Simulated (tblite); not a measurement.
# Geometry relaxation of C9H13F2N (part 1 of 2)

System: C9H13F2N, SMILES CC(C)c1cc(C(F)F)cn1C.
Method: GFN2-xTB geometry optimisation, gas phase (tblite 0.8.0).

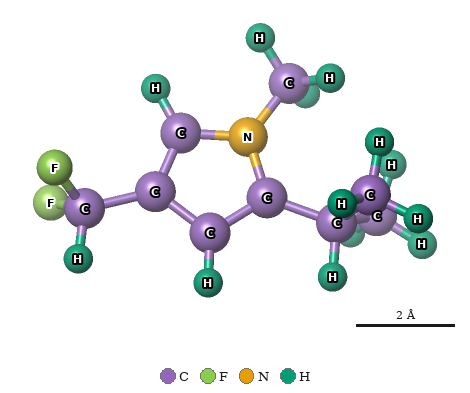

*The starting structure (ball-and-stick view, seen at a tilt).*

Key numbers:

```json
{"quantity": "outcome", "value": "converged"}
{"quantity": "total energy", "value": "−1042.4604 eV"}
{"quantity": "hardware", "value": "1 CPU thread, shared host"}
{"quantity": "wall time", "value": "0.8 s"}
{"quantity": "peak memory", "value": "1.1 GiB"}
```

The input:
```
{"job": {"xc": "GFN2-xTB", "basis": "xTB", "kind": "relax"}, "charge": 0, "multiplicity": 1}
C     -2.132200    -1.092500    -1.078800
C     -1.510800    -0.800300     0.272500
C     -2.367700     0.108300     1.140500
C     -0.075100    -0.331900     0.145000
C      1.063900    -1.088900     0.424100
C      2.207500    -0.287500     0.166200
C      3.639600    -0.686700     0.320000
F      4.289900     0.120900     1.215300
F      4.317800    -0.577100    -0.852000
C      1.726900     0.939200    -0.239200
N      0.355100     0.903600    -0.256900
C     -0.449400     2.043900    -0.631200
H     -1.531200    -1.784200    -1.649700
H     -3.125900    -1.543900    -0.955100
H     -2.270800    -0.173900    -1.673400
H     -1.474200    -1.766100     0.826000
H     -2.634400     1.043700     0.623900
H     -1.879200     0.366300     2.077000
H     -3.320900    -0.383600     1.392500
H      1.067100    -2.114600     0.762200
H      3.733000    -1.716100     0.674700
H      2.269000     1.838400    -0.527100
H     -0.826900     2.516800     0.290700
H     -1.260500     1.718400    -1.289900
H      0.178500     2.771900    -1.167700
```

The first line tells a small driver script what to run in tblite; the rest is the geometry in Å.

Launched with:
```bash
OMP_NUM_THREADS=1 python <driver script> task.json out
```

What the program printed:
```
step      E/eV     max force
  0   -1042.36252    1.042
  1   -1042.42236    0.366
  2   -1042.43511    0.219
  3   -1042.44416    0.186
  4   -1042.44780    0.154
  5   -1042.45081    0.112
  6   -1042.45353    0.106
  7   -1042.45582    0.085
  8   -1042.45692    0.065
  9   -1042.45743    0.038
 10   -1042.45743    0.038
 11   -1042.45763    0.036
 12   -1042.45814    0.032
 13   -1042.45829    0.030
 14   -1042.45855    0.030
 15   -1042.45872    0.024
 16   -1042.45886    0.025
 17   -1042.45899    0.024
 18   -1042.45913    0.024
 19   -1042.45925    0.025
 20   -1042.45934    0.020
 21   -1042.45940    0.018
 22   -1042.45946    0.019
 23   -1042.45953    0.020
 24   -1042.45960    0.018
 25   -1042.45966    0.022
 26   -1042.45971    0.022
 27   -1042.45978    0.022
 28   -1042.45985    0.022
 29   -1042.45995    0.020
 30   -1042.46004    0.018
 31   -1042.46011    0.015
 32   -1042.46015    0.013
 33   -1042.46017    0.011
 34   -1042.46020    0.012
 35   -1042.46022    0.010
 36   -1042.46025    0.012
 37   -1042.46026    0.009
 38   -1042.46028    0.010
 39   -1042.46031    0.010
 40   -1042.46033    0.009
 41   -1042.46034    0.008
 42   -1042.46035    0.006
 43   -1042.46036    0.004
 44   -1042.46036    0.005
 45   -1042.46036    0.005
 46   -1042.46037    0.004
```

Trajectory as extended XYZ (Å, eV, eV/Å), 12 frames, from step=0 to step=46:
```
25
Properties=species:S:1:pos:R:3:forces:R:3 step=0 energy=-1042.36252
C    -2.1322   -1.0925   -1.0788   -0.7710   0.4100  -0.4410
C    -1.5108   -0.8003    0.2725    0.6400  -0.4950   0.6570
C    -2.3677    0.1083    1.1405   -0.8000   0.5860  -0.1090
C    -0.0751   -0.3319    0.1450    0.7270  -0.4520   0.2670
C     1.0639   -1.0889    0.4241   -0.4530   0.3060  -0.1950
C     2.2075   -0.2875    0.1662   -0.5100   0.0720   0.0600
C     3.6396   -0.6867    0.3200   -0.5330   0.2960   0.1130
F     4.2899    0.1209    1.2153   -0.0070  -0.0990  -0.1980
F     4.3178   -0.5771   -0.8520    0.1150   0.0480   0.0110
C     1.7269    0.9392   -0.2392   -0.3650   0.1970  -0.1380
N     0.3551    0.9036   -0.2569    0.6660  -0.0180  -0.1330
C    -0.4494    2.0439   -0.6312    0.2730  -0.0550   0.2070
H    -1.5312   -1.7842   -1.6497    0.2240  -0.0850  -0.0870
H    -3.1259   -1.5439   -0.9551    0.2460   0.1370   0.0370
H    -2.2708   -0.1739   -1.6734    0.1020  -0.3560   0.2110
H    -1.4742   -1.7661    0.8260    0.2310   0.3370  -0.3170
H    -2.6344    1.0437    0.6239    0.1390  -0.3300   0.1650
H    -1.8792    0.3663    2.0770    0.1230  -0.0710  -0.0680
H    -3.3209   -0.3836    1.3925    0.3770   0.0690  -0.1280
H     1.0671   -2.1146    0.7622    0.0070   0.2650  -0.0860
H     3.7330   -1.7161    0.6747    0.1100  -0.2100   0.0580
H     2.2690    1.8384   -0.5271   -0.2760  -0.4770   0.1480
H    -0.8269    2.5168    0.2907   -0.1140  -0.0170  -0.4370
H    -1.2605    1.7184   -1.2899    0.0610   0.2190   0.2250
H     0.1785    2.7719   -1.1677   -0.2130  -0.2760   0.1770
25
Properties=species:S:1:pos:R:3:forces:R:3 step=4 energy=-1042.44780
C    -2.1399   -1.0860   -1.0814    0.0260   0.0350   0.0240
C    -1.4943   -0.8002    0.2847   -0.0220  -0.0320  -0.0350
C    -2.3777    0.1199    1.1383    0.0460  -0.0120  -0.0470
C    -0.0643   -0.3357    0.1541   -0.0270  -0.0270   0.0050
C     1.0581   -1.0864    0.4189   -0.0760   0.0280   0.0130
C     2.1915   -0.2830    0.1698    0.0180  -0.0920   0.0180
C     3.6139   -0.6822    0.3237    0.0800  -0.0390  -0.0090
F     4.2856    0.1174    1.2029   -0.0640   0.0400   0.0160
F     4.3158   -0.5728   -0.8443   -0.0950   0.0190  -0.0020
C     1.7164    0.9367   -0.2438    0.0030  -0.0130  -0.0200
N     0.3641    0.8966   -0.2628   -0.0700  -0.0110   0.0170
C    -0.4369    2.0316   -0.6225   -0.0540   0.0440  -0.0060
H    -1.5250   -1.7798   -1.6506    0.0320   0.0350   0.0160
H    -3.1222   -1.5381   -0.9496    0.0500   0.0440   0.0610
H    -2.2668   -0.1799   -1.6688    0.0220   0.0170   0.0160
H    -1.4532   -1.7599    0.8144    0.1490   0.0230  -0.0300
H    -2.6308    1.0405    0.6227    0.0110   0.0160  -0.0330
H    -1.8749    0.3643    2.0703    0.0410   0.0300   0.0120
H    -3.3095   -0.3858    1.3855    0.0350  -0.0320  -0.0450
H     1.0679   -2.1011    0.7579    0.0080  -0.0790   0.0300
H     3.7350   -1.7189    0.6746   -0.0640  -0.0040  -0.0020
H     2.2578    1.8183   -0.5215    0.0090   0.0170  -0.0220
H    -0.8378    2.5183    0.2682   -0.0650   0.0330   0.0250
H    -1.2557    1.7326   -1.2724   -0.0790  -0.0070  -0.0030
H     0.1716    2.7576   -1.1591    0.0850  -0.0330  -0.0020
25
Properties=species:S:1:pos:R:3:forces:R:3 step=8 energy=-1042.45692
C    -2.1341   -1.0809   -1.0789    0.0110   0.0060  -0.0100
C    -1.4899   -0.7998    0.2830    0.0470   0.0000   0.0210
C    -2.3706    0.1207    1.1337    0.0060  -0.0130   0.0130
C    -0.0671   -0.3363    0.1556    0.0360   0.0070  -0.0110
C     1.0510   -1.0903    0.4231    0.0260  -0.0280   0.0140
C     2.1853   -0.2903    0.1715   -0.0140   0.0140  -0.0110
C     3.6095   -0.6852    0.3249   -0.0610   0.0220  -0.0040
F     4.2730    0.1231    1.2026   -0.0300  -0.0150   0.0100
F     4.3005   -0.5683   -0.8458   -0.0130  -0.0110  -0.0200
C     1.7120    0.9296   -0.2468    0.0020   0.0470   0.0040
N     0.3579    0.8947   -0.2614   -0.0070   0.0320   0.0170
C    -0.4427    2.0328   -0.6210   -0.0060  -0.0060  -0.0030
H    -1.5175   -1.7714   -1.6481    0.0120  -0.0060  -0.0140
H    -3.1146   -1.5295   -0.9366   -0.0020  -0.0040   0.0010
H    -2.2616   -0.1750   -1.6652    0.0100   0.0390   0.0090
H    -1.4209   -1.7586    0.8078   -0.0250  -0.0280   0.0210
H    -2.6267    1.0410    0.6157    0.0230  -0.0390  -0.0100
H    -1.8676    0.3686    2.0660    0.0020   0.0140  -0.0180
H    -3.2995   -0.3920    1.3751    0.0050   0.0010   0.0050
H     1.0675   -2.1074    0.7611   -0.0370  -0.0090   0.0130
H     3.7260   -1.7223    0.6753    0.0060   0.0100   0.0050
H     2.2548    1.8125   -0.5237   -0.0070  -0.0330  -0.0110
H    -0.8516    2.5251    0.2651    0.0330   0.0030   0.0090
H    -1.2672    1.7371   -1.2675    0.0040   0.0010  -0.0300
H     0.1832    2.7464   -1.1562   -0.0210  -0.0040   0.0020
25
Properties=species:S:1:pos:R:3:forces:R:3 step=12 energy=-1042.45814
C    -2.1320   -1.0798   -1.0786   -0.0060   0.0020  -0.0180
C    -1.4867   -0.8010    0.2840   -0.0070  -0.0260   0.0100
C    -2.3687    0.1186    1.1337   -0.0100   0.0070   0.0100
C    -0.0652   -0.3361    0.1557   -0.0070  -0.0130   0.0120
C     1.0522   -1.0910    0.4235   -0.0150  -0.0090   0.0070
C     2.1841   -0.2891    0.1708   -0.0210   0.0010  -0.0030
C     3.6058   -0.6846    0.3239    0.0010   0.0080   0.0050
F     4.2688    0.1218    1.2030   -0.0070   0.0170   0.0170
F     4.2975   -0.5691   -0.8464   -0.0010   0.0020  -0.0300
C     1.7108    0.9315   -0.2457    0.0070  -0.0070   0.0050
N     0.3572    0.8958   -0.2596    0.0100   0.0020   0.0030
C    -0.4436    2.0322   -0.6211   -0.0060   0.0140  -0.0020
H    -1.5163   -1.7709   -1.6495    0.0020   0.0140  -0.0050
H    -3.1134   -1.5289   -0.9362    0.0270   0.0130  -0.0030
H    -2.2599   -0.1716   -1.6633    0.0170   0.0000   0.0270
H    -1.4218   -1.7607    0.8092   -0.0010  -0.0100   0.0030
H    -2.6242    1.0374    0.6136    0.0150  -0.0230  -0.0160
H    -1.8667    0.3705    2.0651    0.0070   0.0050  -0.0040
H    -3.2987   -0.3926    1.3755    0.0220  -0.0020   0.0030
H     1.0637   -2.1083    0.7626   -0.0130   0.0120   0.0030
H     3.7255   -1.7202    0.6753   -0.0140  -0.0220   0.0050
H     2.2553    1.8109   -0.5257    0.0040   0.0060  -0.0150
H    -0.8491    2.5257    0.2653    0.0020   0.0070   0.0120
H    -1.2667    1.7378   -1.2698   -0.0080  -0.0060  -0.0130
H     0.1812    2.7459   -1.1561    0.0030   0.0070  -0.0100
25
Properties=species:S:1:pos:R:3:forces:R:3 step=16 energy=-1042.45886
C    -2.1292   -1.0790   -1.0786    0.0060   0.0010   0.0110
C    -1.4864   -0.8050    0.2860    0.0080   0.0050   0.0030
C    -2.3669    0.1166    1.1345    0.0040  -0.0040  -0.0040
C    -0.0662   -0.3364    0.1579   -0.0040   0.0140  -0.0020
C     1.0506   -1.0911    0.4243    0.0010   0.0010   0.0100
C     2.1822   -0.2892    0.1705    0.0030  -0.0030   0.0030
C     3.6040   -0.6841    0.3235   -0.0030  -0.0080   0.0020
F     4.2643    0.1231    1.2044    0.0030  -0.0010  -0.0180
F     4.2943   -0.5693   -0.8491   -0.0050   0.0070   0.0230
C     1.7104    0.9323   -0.2447   -0.0110  -0.0170  -0.0120
N     0.3564    0.8963   -0.2581   -0.0070   0.0020  -0.0080
C    -0.4443    2.0331   -0.6215    0.0020   0.0030  -0.0010
H    -1.5146   -1.7680   -1.6524    0.0140   0.0100  -0.0050
H    -3.1098   -1.5271   -0.9376   -0.0150  -0.0040  -0.0080
H    -2.2554   -0.1677   -1.6575    0.0100   0.0150   0.0050
H    -1.4238   -1.7650    0.8109    0.0150  -0.0070  -0.0060
H    -2.6201    1.0316    0.6081   -0.0050   0.0040  -0.0100
H    -1.8643    0.3729    2.0643    0.0080   0.0010  -0.0050
H    -3.2959   -0.3940    1.3778   -0.0050  -0.0040   0.0130
H     1.0587   -2.1075    0.7645    0.0050  -0.0050   0.0050
H     3.7225   -1.7205    0.6753   -0.0030   0.0020  -0.0050
H     2.2561    1.8103   -0.5298   -0.0140  -0.0140   0.0010
H    -0.8469    2.5270    0.2665   -0.0150   0.0020  -0.0120
H    -1.2662    1.7378   -1.2724   -0.0030   0.0050   0.0180
H     0.1795    2.7471   -1.1579    0.0100  -0.0060   0.0010
```

Hardware used: one thread of Intel Xeon Platinum 8488C. The machine was shared with other jobs.
